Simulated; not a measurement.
**Single-point calculation, with input and output: Mo$_{2}$N**

The run: single-point calculation of Mo$_{2}$N (slab, 6 atoms in the cell). Method and program: DFT PBE+D3(BJ), scalar-relativistic, plane waves, PAW, PAW set soft_1, no spin polarisation.

Figures and captions count atoms from 1; the log counts them from 0 in places.

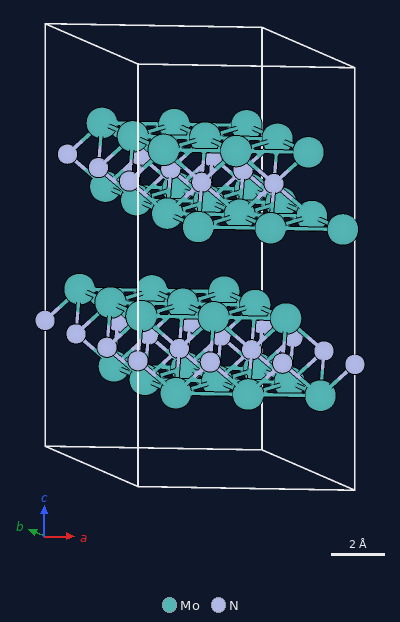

**Figure 1.** The input geometry (ball-and-stick view of the 3 × 3 repeat of the cell, with the vacuum cut short, seen slightly off an axis). An atom can appear more than once, as a periodic image. Near neighbours in the periodic cell (some may lie outside the picture): Mo has 6 Mo at 2.77 Å and 3 N at 2.13 Å; N has 6 Mo at 2.13 Å.

### Results in brief

| quantity | value |
| --- | --- |
| outcome | converged |
| electrons treated | 66 |
| free energy | −20590.7890 eV |
| work function, top face | 5.15 eV |
| work function, bottom face | 5.15 eV |
| Fermi energy | 7.083 eV |
| gap on the k-point mesh | none (metallic) |
| work function (upper face) | 5.15 eV |
| largest force (length of the vector) | 1.031 eV/Å |
| hardware | 2 threads of Arm Neoverse V2, 24 GiB of memory available, shared host |
| wall time | 34 s (CPU time 67 s) |
| peak memory | 0.57 GiB |

### Notes

The program warns: the exchange-correlation potential is rough where the density is thin.

### Input
```yaml
crystal:
  lattice:
    - [2.771671825, 0.0, 0.0]
    - [-1.3858359125, 2.4003382114, 0.0]
    - [0.0, 0.0, 23.14174696]
  atoms:
    - { symbol: Mo, position: [0.3333333333, 0.6666666667, 0.3163492148] }
    - { symbol: Mo, position: [0.6666666667, 0.3333333333, 0.1944537726] }
    - { symbol: "N", position: [0.0, 0.0, 0.2554014937] }
    - { symbol: Mo, position: [0.5, 1.3333333333, 0.6046106625] }
    - { symbol: Mo, position: [0.8333333333, 1.0, 0.4827152202] }
    - { symbol: "N", position: [0.1666666667, 0.6666666667, 0.5436629413] }
basis:
  ecutwfc: 420
kpoints:
  mp_grid: { grid: [12, 12, 1] }
hamiltonian:
  xc: pbe
  pseudopotentials: { kind: paw, paw: { folder: soft_1 } }
  dispersion: d3bj
scf:
  occupations: { method: gaussian, width: 0.1 }
output:
  forces: true
  eigenvalues: true
  write_density: true
  write_potential: true
  elf: true
  volumetric_format: npy
efield:
  axis: 3
  dipole_correction: true
  ramp_width: 0.04
```

Run as:
```bash
dft run input.yaml --threads 2 --pin off --max-ram 6144MiB --backend cpu --events-out ev --progress --plain --runs-dir out
```

### The program's output
```
Engine: dft, aarch64-unknown-linux-gnu
Pseudopotentials: kind: paw
Pseudopotential: Mo, paw, valence charge 14, recommended cutoff 420 eV (normal), [file]
Pseudopotential: N, paw, valence charge 5, recommended cutoff 420 eV (normal), [file]
Functional definition: PBE
  parameter kappa = 0.804
  parameter beta = 0.06672455060314922
  exchange = pbe_x(kappa = kappa, mu = beta*pi^2/3)
  correlation = pbe_c(beta = beta)
Crystal: 6 atoms, lattice volume = 153.961 Å³
Basis set: ecut = 420 eV, 3017 PW (Γ), exchange–correlation on 40×40×320 points (8 copies of the dense FFT grid, shifted against one another)
Bands: 40, of which v1, the nominal top of the filled ones, is band 33 counted from 1 (32 counted from 0)
Symmetry: 1 space group operations
k-points: 74 of 144 (time reversal used)
Non-local potential: Mo, projectors of the file, l = 0: 3, l = 1: 2, l = 2: 2, l = 3: 1
Non-local potential: N, projectors of the file, l = 0: 2, l = 1: 2, l = 2: 1
PAW form: soft (Blöchl's): semilocal exchange-correlation on the pseudo side does not see the compensation charge
PAW one-centre angular grid: Mo, 590 points (default); XC on 64 Gauss nodes
PAW one-centre angular grid: N, 110 points (default); XC on 64 Gauss nodes
Initial density: superposition of atomic densities (neutral atoms: chi_scale 0, normalization atom)
Initial wavefunctions: pseudopotential atomic-orbital guess
Functional: x = pbe(κ = 0.804, μ = 0.2195149727645171), c = pbe(β = 0.06672455060314922)
SCF iter   1: F=—  HF=-20598.131142 eV  |F-HF|=—  |Δ(HF+E_count)|=         —  Δρ=1.23e-1  dr2=3.11e1  ethr=3.10e-3  p=-0.000 e·Å  D=-7.80e-7 V/Å  ΔV_dip=0.00 eV  dr2_dipole=3.86e-8  V_vac-E_F(+/−)=5.83/5.83 eV  ⟨swp⟩=7.8  Hψ=14629  notcnv=0
efield: sawtooth ramp at fractional position 0.8795 (placed from the atoms, in the widest stretch of the axis that holds none; the zero of the levels goes with the place), width 0.0400; the density the first Hamiltonian is built on has a dipole p = -0.000 e·Å; the dipole correction subtracts the counter field D = -7.80e-7 V/Å, which shifts the + side's vacuum level by +0.00 eV against the − side's; the planar-averaged density in the ramp window peaks in size at 2.2e-6 e/Å³
preconditioner: auto → LDOS  [metal: Δε(μ)=0.031 eV  Ē_g=7.848 eV  σ=0.100 eV  W_gap=0.17  n_scr=16 (ndim 8)  ℏωp=17.4 eV  f_vac=0.417  D(μ)=4.03/eV (n_scr^D=16)  β→1.0]
SCF iter   2: F=—  HF=-20593.036234 eV  |F-HF|=—  |Δ(HF+E_count)|=    5.09e0  Δρ=8.39e-2  dr2=2.44e1  ethr=3.10e-3  p=-0.001 e·Å  D=-1.02e-3 V/Å  ΔV_dip=0.02 eV  dr2_dipole=1.27e-5  V_vac-E_F(+/−)=5.93/5.90 eV  ⟨swp⟩=4.0  Hψ=8225  notcnv=0  defer=170
SCF iter   3: F=—  HF=-20590.870524 eV  |F-HF|=—  |Δ(HF+E_count)|=    2.17e0  Δρ=1.38e-2  dr2=9.93e-1  ethr=3.10e-3  p=-0.000 e·Å  D=-5.59e-4 V/Å  ΔV_dip=0.01 eV  dr2_dipole=5.96e-4  V_vac-E_F(+/−)=5.49/5.48 eV  ⟨swp⟩=3.3  Hψ=6659  notcnv=0  defer=122
SCF iter   4: F=—  HF=-20590.818710 eV  |F-HF|=—  |Δ(HF+E_count)|=   5.18e-2  Δρ=7.08e-3  dr2=1.66e-1  ethr=1.50e-3  p=0.000 e·Å  D=3.03e-4 V/Å  ΔV_dip=-0.01 eV  dr2_dipole=5.38e-5  V_vac-E_F(+/−)=5.27/5.28 eV  ⟨swp⟩=2.5  Hψ=5436  notcnv=0  defer=133
SCF iter   5: F=—  HF=-20590.790857 eV  |F-HF|=—  |Δ(HF+E_count)|=   2.79e-2  Δρ=2.18e-3  dr2=2.18e-2  ethr=2.51e-4  p=0.000 e·Å  D=7.05e-5 V/Å  ΔV_dip=-0.00 eV  dr2_dipole=9.51e-5  V_vac-E_F(+/−)=5.22/5.23 eV  ⟨swp⟩=2.8  Hψ=5349  notcnv=0  defer=133
SCF iter   6: F=—  HF=-20590.789006 eV  |F-HF|=—  |Δ(HF+E_count)|=   1.85e-3  Δρ=5.78e-4  dr2=2.33e-3  ethr=3.30e-5  p=0.000 e·Å  D=1.32e-4 V/Å  ΔV_dip=-0.00 eV  dr2_dipole=1.52e-5  V_vac-E_F(+/−)=5.18/5.19 eV  ⟨swp⟩=2.2  Hψ=4356  notcnv=0  defer=133
SCF iter   7: F=—  HF=-20590.789061 eV  |F-HF|=—  |Δ(HF+E_count)|=   5.54e-5  Δρ=2.36e-4  dr2=4.39e-4  ethr=3.54e-6  p=0.000 e·Å  D=5.56e-5 V/Å  ΔV_dip=-0.00 eV  dr2_dipole=2.50e-6  V_vac-E_F(+/−)=5.16/5.16 eV  ⟨swp⟩=2.3  Hψ=4472  notcnv=0  defer=133
SCF iter   8: F=—  HF=-20590.789054 eV  |F-HF|=—  |Δ(HF+E_count)|=   7.76e-6  Δρ=6.51e-5  dr2=1.77e-5  ethr=6.65e-7  p=0.000 e·Å  D=3.89e-5 V/Å  ΔV_dip=-0.00 eV  dr2_dipole=3.20e-7  V_vac-E_F(+/−)=5.16/5.16 eV  ⟨swp⟩=1.6  Hψ=3386  notcnv=0  defer=133
SCF iter   9: F=—  HF=-20590.789047 eV  |F-HF|=—  |Δ(HF+E_count)|=   6.23e-6  Δρ=1.94e-5  dr2=3.16e-6  ethr=2.68e-8  p=0.000 e·Å  D=1.63e-5 V/Å  ΔV_dip=-0.00 eV  dr2_dipole=8.78e-8  V_vac-E_F(+/−)=5.15/5.15 eV  ⟨swp⟩=2.4  Hψ=4595  notcnv=0  defer=133
SCF iter  10: F=—  HF=-20590.789048 eV  |F-HF|=—  |Δ(HF+E_count)|=   1.17e-7  Δρ=6.32e-6  dr2=1.83e-7  ethr=4.78e-9  p=0.000 e·Å  D=6.82e-6 V/Å  ΔV_dip=-0.00 eV  dr2_dipole=2.22e-9  V_vac-E_F(+/−)=5.15/5.15 eV  ⟨swp⟩=2.2  Hψ=3996  notcnv=0  defer=133
SCF iter  11: F=-20590.789048 eV  HF=-20590.789048 eV  |F-HF|=8.57e-9  |Δ(HF+E_count)|=   8.04e-9  Δρ=2.01e-6  dr2=1.30e-8  ethr=1.52e-10  p=0.000 e·Å  D=1.91e-6 V/Å  ΔV_dip=-0.00 eV  dr2_dipole=7.36e-12  V_vac-E_F(+/−)=5.15/5.15 eV  ⟨swp⟩=20.3  Hψ=27790  notcnv=0
SCF 1 converged in 11 iterations: F = -20590.789048 eV  dr2 = 1.30e-8
  greatest PAW one-centre occupation: 0.999 electrons in one spin orbital (limit 2), on the Mo atom at site 3 (counted from 0), in its partial waves of l = 0
```

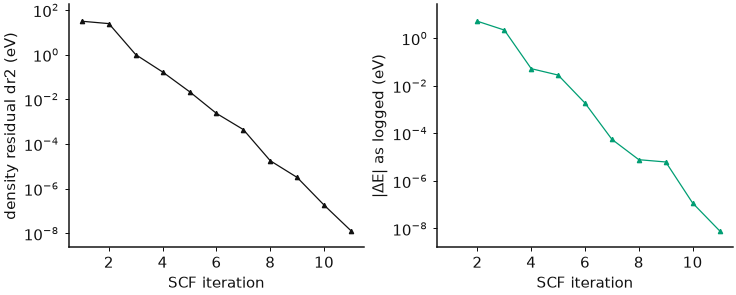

**Figure 2.** Convergence of the self-consistent field: density residual dr2 and size of the energy change against the SCF iteration. The residual falls at every step.

```
WARN: The output density's exchange-correlation potential varies sharply where the density is thin. Do not read a vacuum level from v_tot or v_xc, or from such a field of the output density. On a cell that repeats whose density bears no net charge and no dipole along the vacuum's axis use v_es (v_loc + v_h of the components); under efield.dipole_correction with no amplitude use v_es + v_field, which holds any external_charges[].barrier, or the levels of the report's work_function block, which leave it out; under a non-zero efield.amplitude the vacuum is tilted and has no level; on a cell that repeats and bears such a dipole with no correction it is tilted too, and efield.dipole_correction with no amplitude gives each side of its ramp a level where efield: is served; in a cell that repeats whose density bears a net charge (total_charge, or a fill off its count) it is curved and has none; of a slab under crystal.periodic whose density bears no net charge use v_es, which has a level on each side, short of where the two are joined; of another it falls or rises all the way out and has none; of a slab beside external_charges read slab_vacuum_level instead, which it has where they leave it neutral. The grid or the basis barely resolves most such structure, and the values can differ between equally converged runs; as a rule a tighter scf.convergence.dr2_threshold does not remove it. Where the density itself ripples (under the LDA too) a higher basis.ecutwfc lessens it. The files hold the spikes' plane waves up to the density's cutoff. Files: v_tot_of_output_density and the like, and their columns of v_z.tsv (output.write_potential); v_xc_of_output_density and the like, and their columns of v_comp_z.tsv (output.write_potential_components). Measured: with its Gaussian average of σ = 0.25 Å subtracted twice, the exchange-correlation potential is over 0.1 eV at 772 of the grid points where the equally averaged density (valence and model cores) is under 1e-3 e/Å³, and 0.913 eV at the most among them, at an averaged density of 2.7e-7 e/Å³. See output.write_potential in the manual, Limitations
SCF converged after 11 iterations
Free energy (F): -20590.789048 eV
Harris-Foulkes:  -20590.789048 eV  (|F-HF|=8.57e-9)
Internal energy: -20590.769050 eV  (E = F + TS)
E sigma→0 (E₀):  -20590.779049 eV
Entropy (-TS):   -0.019998 eV (-3.333 meV/atom)
Fermi energy:    7.083440 eV
Dipole field:    D = -0.000002 V/Å  (p = -0.000002 e·Å, saw-weighted, corrected)
Work function:   Φ+ = 5.1496 eV   Φ− = 5.1496 eV
Levels:          The Fermi level and band energies are counted from a zero that moves with the ramp; work functions are not
--- Per-component energies (eV) ---
  E_band       = -1050.753240
  E_kinetic    = 1944.348168
  E_local      = -53801.080308  (includes V_loc(G=0)·N_el)
  E_nonlocal   = 666.174591
  E_hartree    = 25921.438549
  E_xc         = -819.639131
  E_vxc        = -1024.106697  (∫ρ·V_xc dr)
  E_paw        = -13103.462950  (= ΣΔE_a)
  E_vpaw       = -678.968181  (= ΣTr[D̂ρ^β])
  E_aug_tail   = 0.002008  (compensation charges beyond the density's cutoff)
  E_efield     = 0.000000  (sawtooth field / dipole correction)
  E_vefield    = 0.000000  (∫n·V_field dr)
  E_ewald      = 18603.815582
  E_disp       = -2.365558  (pairwise vdW)
  E_smearing   = -0.019998  (= −TS)
  E_closure    = -0.000000  (closes the sum)
  Σ components = -20590.789048   (vs F -20590.789048, Δ=0.00e0)
--- Forces (eV/Å), atoms counted from 1 ---
  atom   1  Mo    -0.05354159    -0.01474435     1.02999129
  atom   2  Mo     0.00107553    -0.00057586     0.04473854
  atom   3  N      0.00652368    -0.01062613     0.02172502
  atom   4  Mo    -0.00107525     0.00057557    -0.04474370
  atom   5  Mo     0.05354149     0.01474455    -1.02999293
  atom   6  N     -0.00652157     0.01062668    -0.02168384
  max |Σ_I F_I| component: 3.44e-5 eV/Å
--- Band table (eV; the first three rows and the last of 74) ---
  k-point 0: bands = ["-54.4709", "-54.4706", "-54.4371", "-54.4370", "-28.9046", "-28.8995", "-28.5780", "-28.5730", "-27.8281", "-27.8281", "-27.8259", "-27.8256", "-27.8027", "-27.8027", "-27.8018", "-27.8018", "-9.8797", "-9.8745", "-0.7548", "-0.7182", "2.5569", "2.5574", "2.5574", "2.5590", "2.8795", "2.9238", "4.5597", "5.9087", "5.9101", "5.9118", "5.9132", "6.1260", "6.1271", "6.4859", "6.5278", "7.5326", "7.5364", "7.5420", "7.5444", "8.1591"]
  k-point 1: bands = ["-54.4579", "-54.4576", "-54.4247", "-54.4246", "-28.8854", "-28.8804", "-28.5677", "-28.5629", "-27.9154", "-27.9153", "-27.8891", "-27.8890", "-27.8476", "-27.8474", "-27.8204", "-27.8204", "-9.8090", "-9.8045", "-0.5689", "-0.5369", "2.1729", "2.2037", "2.5627", "2.5633", "3.0988", "3.1436", "4.6497", "5.3529", "5.3573", "6.1445", "6.1459", "6.1467", "6.1489", "6.5547", "6.5803", "7.2133", "7.3526", "7.4268", "7.4358", "8.2359"]
  k-point 2: bands = ["-54.4221", "-54.4218", "-54.3907", "-54.3907", "-28.8330", "-28.8287", "-28.5405", "-28.5362", "-28.1520", "-28.1519", "-28.1203", "-28.1202", "-27.9033", "-27.9032", "-27.8705", "-27.8705", "-9.6213", "-9.6184", "-0.1439", "-0.1254", "1.3319", "1.3770", "2.5282", "2.5284", "3.5390", "3.6009", "4.6627", "4.8100", "4.8768", "5.7644", "5.8930", "6.4023", "6.7241", "6.8270", "6.8279", "7.0866", "7.3110", "7.4861", "7.4977", "8.4879"]
  k-point 73: bands = ["-54.2721", "-54.2718", "-54.2498", "-54.2498", "-29.0962", "-29.0953", "-29.0299", "-29.0297", "-28.5438", "-28.5407", "-28.4485", "-28.4458", "-28.1226", "-28.1223", "-28.0734", "-28.0733", "-8.9100", "-8.9088", "-1.1538", "-1.1382", "-0.1036", "-0.0933", "1.9623", "1.9665", "2.4531", "2.4654", "4.9754", "5.0858", "6.0964", "6.4563", "7.3282", "7.5957", "7.9502", "8.0908", "8.1411", "8.3526", "9.1334", "9.7441", "10.2587", "10.2906"]
```

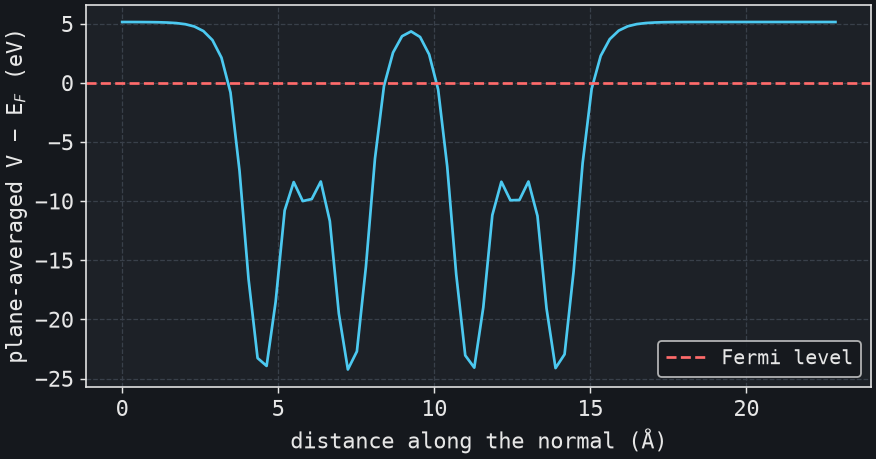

**Figure 3.** Plane average of the electrostatic potential energy of an electron across the cell, from the Fermi level. The vacuum level lies 5.15 eV above the Fermi level.

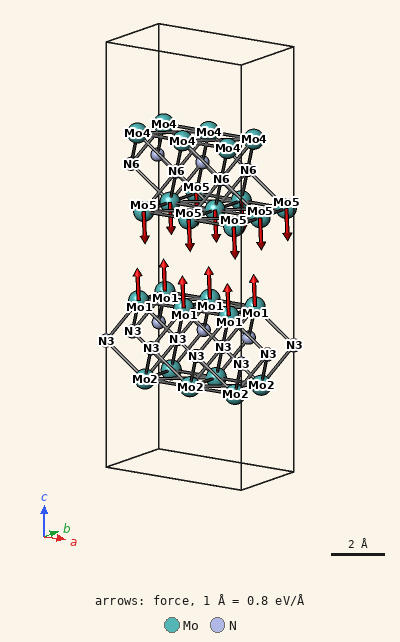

**Figure 4.** Forces on the atoms as red arrows (ball-and-stick view of the 3 × 2 repeat of the cell, with the vacuum cut short, seen slightly off an axis; atoms are numbered from 1 in the order of the input); the smallest are left out. The largest act on Mo1, Mo5 (1.03 eV/Å). The geometry is not a stationary point of this energy.

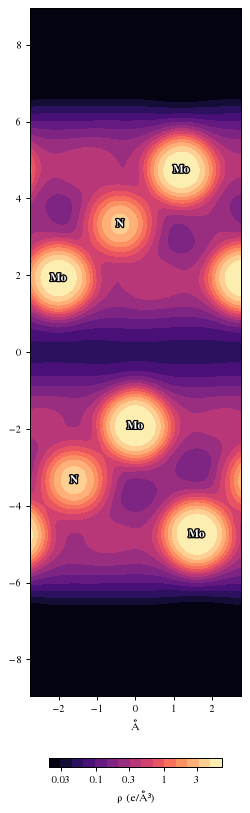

**Figure 5.** Valence electron density on the (110) plane of the calculation cell, a cut from vacuum to vacuum. The section cuts through Mo and N sites. Mo–N (2.13 Å): ρ is about 0.67 e/Å³ halfway. The density dies away to nearly zero in the vacuum. The fields are those of the smooth PAW valence density.

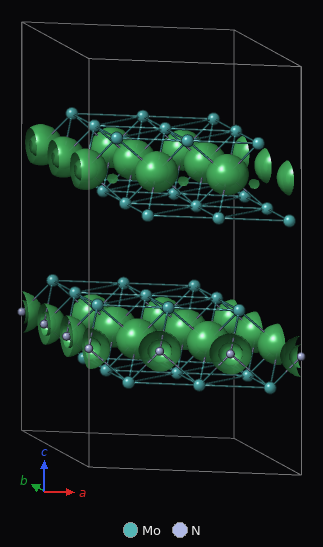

**Figure 6.** Isosurface of the ELF at 0.7 (green), seen slightly off an axis. Core shells and regions of very low density are left out. Sticks mark near contacts. Along the contacts the grid gives the following. Mo–N (2.13 Å): the ELF peaks at about 0.80 in the valence shell of N, 0.6 Å from its nucleus, and drops to about 0.20 between the two atoms (a polar contact without a shared pair, in a metal). Mo–Mo (2.77 Å): the ELF is about 0.30 at the midpoint; no localised pair between them.
